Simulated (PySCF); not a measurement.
# C₅H₁₁ClSSi₂ (SMILES [SiH3]/C=C(/Cl)S[SiH2]C1CC1): what the fields show

| atom | x (Å) | y (Å) | z (Å) |
| --- | --- | --- | --- |
| Si | 3.6803 | -0.4458 | 1.1547 |
| C | 2.7714 | -0.3427 | -0.4876 |
| C | 1.6927 | 0.4106 | -0.6467 |
| Cl | 0.8406 | 0.4713 | -2.1704 |
| S | 1.0434 | 1.4324 | 0.6182 |
| Si | -1.0682 | 1.4877 | 0.0870 |
| C | -1.6768 | -0.2690 | -0.1737 |
| C | -2.6362 | -0.5659 | -1.2956 |
| C | -3.1196 | -0.5900 | 0.1115 |
| H | 2.7609 | -0.9200 | 2.1891 |
| H | 4.2338 | 0.8560 | 1.5190 |
| H | 4.7558 | -1.4199 | 0.9522 |
| H | 3.1250 | -0.9088 | -1.3371 |
| H | -1.6155 | 2.1077 | 1.2895 |
| H | -1.2331 | 2.3538 | -1.0764 |
| H | -0.9734 | -1.0633 | 0.0539 |
| H | -2.9485 | 0.2508 | -1.9284 |
| H | -2.5275 | -1.5021 | -1.8222 |
| H | -3.3490 | -1.5436 | 0.5627 |
| H | -3.7614 | 0.2115 | 0.4444 |

Geometry: GFN2-xTB.

Level of theory: PBE0/pcSseg-1, SCF density, gas phase, non-relativistic in PySCF 2.14.0.

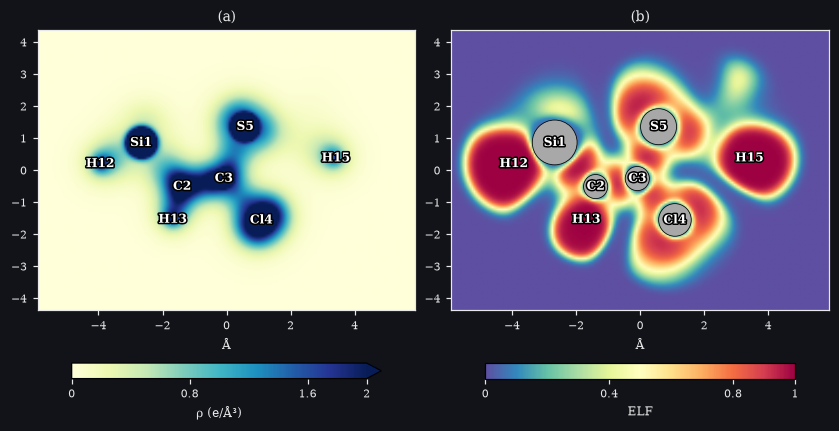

Figure 1. (a) electron density; (b) electron localisation function on the plane of atoms Cl4, C3 and S5. Grey discs cover the atomic cores in the ELF map.

**Interpret the plot.**

- The section cuts through Si, C, Cl, S and H sites.
- C–C (1.33 Å): the density is about 2.3 e/Å³ at the midpoint; the ELF peaks at about 0.90 between the atoms; a multiple bond.
- C–Cl (1.75 Å): ρ at the midpoint is about 1.4 e/Å³; the ELF peaks at about 0.90 between the atoms; localised, covalent bonding.
- C–S (1.75 Å): the density is about 1.4 e/Å³ at the midpoint; the ELF peaks at about 0.90 between the atoms: a shared electron pair.
- C–Si (1.88 Å): the density is about 0.92 e/Å³ at the midpoint; the ELF peaks at about 0.95 between the atoms: a shared electron pair.
- C–H (1.08 Å): ρ is about 2 e/Å³ halfway; the ELF climbs to about 1 towards the hydrogen, as it does in any bond to H; an ordinary covalent bond to hydrogen.
- The ELF also peaks beside Cl4 and S5, away from the bonds: lone-pair regions.

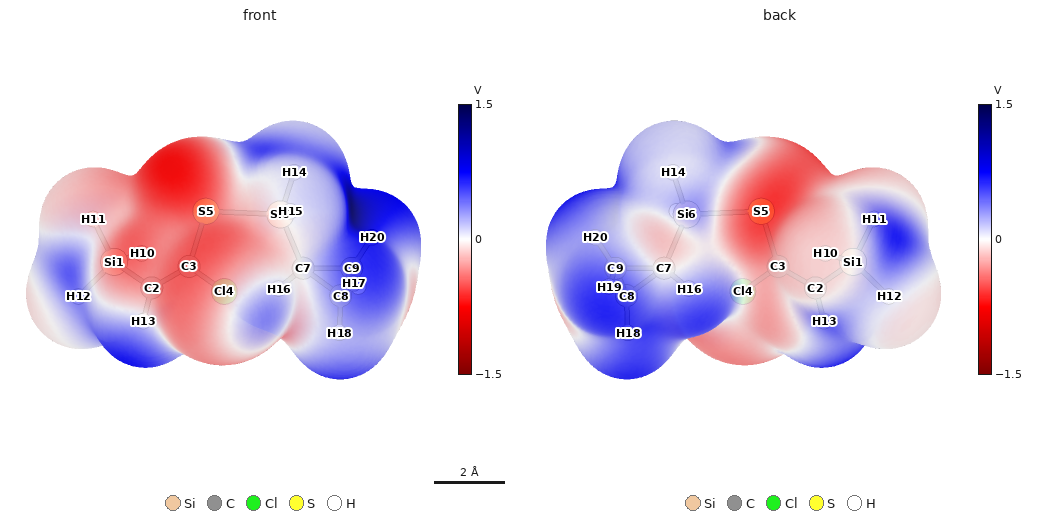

Figure 2. The molecular electrostatic potential painted on the density surface at 0.001 e/bohr³, seen from the front and from behind; the colour scale runs from red (negative) to blue (positive).

**Where is the surface potential most negative and most positive?**

The most negative region (about −0.7 V) lies over S5, the most positive (about +1.2 V) over Si6. Cl4 shows a σ-hole: about +0.3 V at the tip opposite its bond, against about −0.4 V on its flanks.

The PBE0/pcSseg-1 NMR shielding run behind this (20 atoms in its input) took 2.1 min on one thread of Arm Neoverse N1, with a peak memory of 1.1 GiB. The host was shared, so the time is rough.
